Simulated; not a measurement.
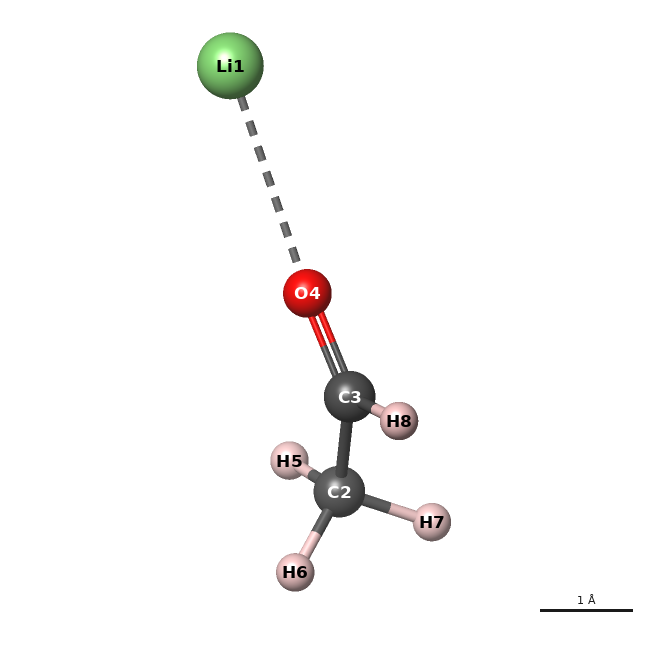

Two molecules or ions; the broken line marks their closest contact (measured against van der Waals radii). The species has charge +1 and is a spin singlet. Geometry: a pair of rigid molecules at a changed separation. Program: an electronic-structure code.

### Which two species are they?

Li and C2H4O (`CC=O.[Li+]`).

### How long is the contact?

Li1···O4 is 2.63 Å.

Give the counterpoise-corrected interaction energy (kcal/mol, monomers kept as in the pair) with RHF-CCSD(T) (frozen core)/def2-TZVPPD; ωB97M-V/def2-TZVPPD.

```csv
level,interaction energy (kcal/mol)
RHF-CCSD(T) (frozen core)/def2-TZVPPD,−25.1
ωB97M-V/def2-TZVPPD,−26.3
```

Timing: 6 timed runs behind this took 3 to 37 s of wall time each (median 7 s), on 2 threads (processor not recorded). The program was a development build.
